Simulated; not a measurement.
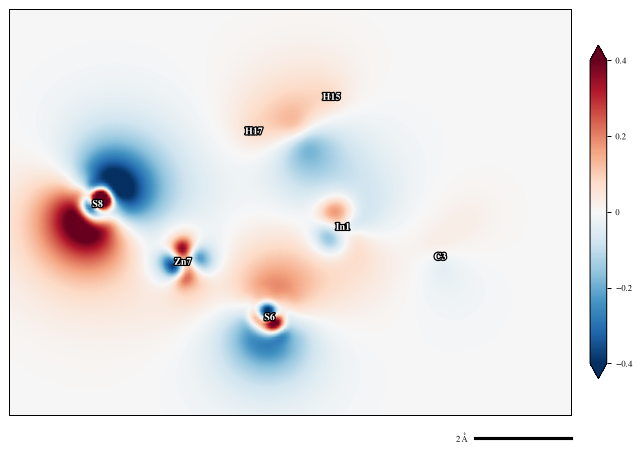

The picture shows: C2H7InS2Zn···CH4. The HOMO−1 on the plane of atoms In1, S6 and Zn7 (values in Å⁻³ᐟ²; the overall sign is arbitrary).

The product side of a reaction path; geometry: PBE0-D4/def2-TZVP; core potentials replace the inner electrons of In.

Theory: RKS PBE0-D4/def2-TZVPP.

The calculation's input:

```
crystal:
  periodic: [false, false, false]
  atoms:
    - {symbol: In, position_ang: [-0.746502, 0.695725, -0.406338]}
    - {symbol: C, position_ang: [0.856155, -2.195844, -0.805651]}
    - {symbol: C, position_ang: [-2.061785, 0.267401, -2.044207]}
    - {symbol: C, position_ang: [-0.877113, 0.244606, 1.693698]}
    - {symbol: H, position_ang: [1.393046, -1.338567, -1.215749]}
    - {symbol: S, position_ang: [1.152394, 2.036300, -1.102819]}
    - {symbol: Zn, position_ang: [2.173229, 1.988459, 0.779168]}
    - {symbol: S, position_ang: [3.207787, 1.849670, 2.681240]}
    - {symbol: H, position_ang: [0.767491, -2.100686, 0.277189]}
    - {symbol: H, position_ang: [-0.134858, -2.269799, -1.256936]}
    - {symbol: H, position_ang: [1.413590, -3.103098, -1.037187]}
    - {symbol: H, position_ang: [-1.470362, -0.047876, -2.904441]}
    - {symbol: H, position_ang: [-2.605607, 1.173771, -2.316626]}
    - {symbol: H, position_ang: [-2.779350, -0.512176, -1.787992]}
    - {symbol: H, position_ang: [-1.477040, -0.651349, 1.858571]}
    - {symbol: H, position_ang: [-1.354560, 1.079436, 2.211863]}
    - {symbol: H, position_ang: [0.113730, 0.096496, 2.126784]}
    - {symbol: H, position_ang: [2.429856, 2.787730, 3.249634]}
basis:
  gaussian: {orbitals: def2-TZVPP}
hamiltonian: {xc: pbe0, dispersion: d4}
output: {orbitals: {seedname: orbitals}}
```

Launched as:

```sh
dft run in.yaml --threads 4 --pin off --events-out ev --progress --plain --max-ram 66560MiB --backend cuda --devices 0, --max-vram 37GiB
```

Question: What is the character of this orbital?

Answer: It lies mainly on S8 (about 50 %), S6 (about 30 %) and Zn7 (about 10 %); largely a combination of lone pairs on S8 and S6. Its energy is −7.18 eV.

Timing: the PBE0-D4/def2-TZVPP run behind this (18 atoms in its input) took 4.9 s of wall time on one NVIDIA H100 GPU, with 4 threads of AMD EPYC 7R13. The host and GPU were shared with other jobs. The program was a development build.
